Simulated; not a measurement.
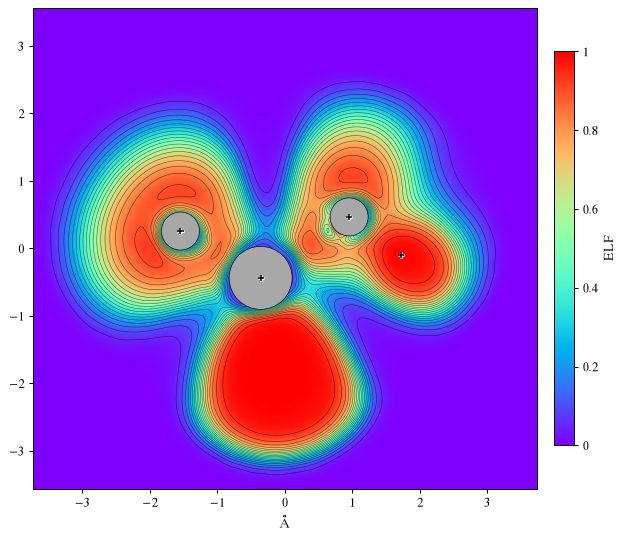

The electron localisation function on a plane through atoms (crosses mark nuclei in the plane; grey discs cover the cores).

These are results of RKS PBE0-D4/def2-TZVPP, not measurements.

Candidates:
A. H7NSi2
B. H4SSi···CH4
C. CH5BO2

Which system is this?

Candidate C: CH5BO2 on the plane of atoms O2, B1 and O3, which holds B, O and H. B–O (1.38 Å): the ELF peaks at about 0.85 between the atoms: a short, strongly polar bond. O–H (0.96 Å): the ELF climbs to about 1 towards the hydrogen, as it does in any bond to H (a covalent bond by its length).

Timing: 3 timed runs behind this (PBE0-D4/def2-TZVPP; inputs of 9 to 11 atoms) took 1.3 to 2.8 s of wall time each, on 2 to 4 threads of various AMD EPYC and Intel Xeon processors. The hosts were shared, and the program was a development build.
